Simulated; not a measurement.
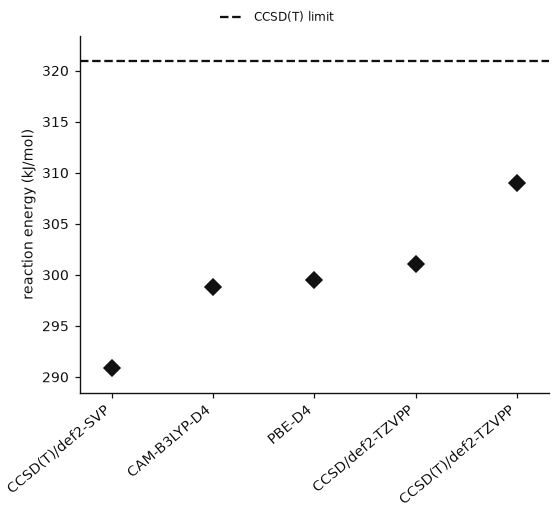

Electronic reaction energy of CH₄F₂Ge (F[CH](F)[GeH3]) → CHF₂ (F[CH]F) [doublet] + GeH₃ ([GeH3]) [doublet] (SMILES in brackets) at several levels (functionals in def2-TZVPP unless a basis is named), isolated molecules at PBE0-D4 triple-zeta geometries, minima by their frequencies, no zero-point or thermal terms. The line is frozen-core CCSD(T) at the basis limit (MP2 extrapolated from triple and quadruple zeta, plus CCSD(T) less MP2 in a smaller set). The distance of CCSD(T)/def2-SVP, CCSD/def2-TZVPP and CCSD(T)/def2-TZVPP to the limit includes basis error. The limit lies 11.9 kJ/mol from CCSD(T)/def2-TZVPP, so the line itself is uncertain by a part of that.

What range do the values span, the line included?

Answer. From 290.9 kJ/mol (CCSD(T)/def2-SVP) to 321.0 kJ/mol (CCSD(T) limit).

Give the values.

Answer.
| level | kJ/mol | less CCSD(T) limit |
| --- | --- | --- |
| CCSD(T)/def2-SVP | 290.9 | −30.1 |
| CAM-B3LYP-D4 | 298.8 | −22.1 |
| PBE-D4 | 299.5 | −21.4 |
| CCSD/def2-TZVPP | 301.1 | −19.9 |
| CCSD(T)/def2-TZVPP | 309.0 | −11.9 |
| CCSD(T) limit | 321.0 | 0.0 |

Note: no scalar relativity up to krypton; outer-core shells are correlated without core-valence functions, which makes the correlated values less sure.
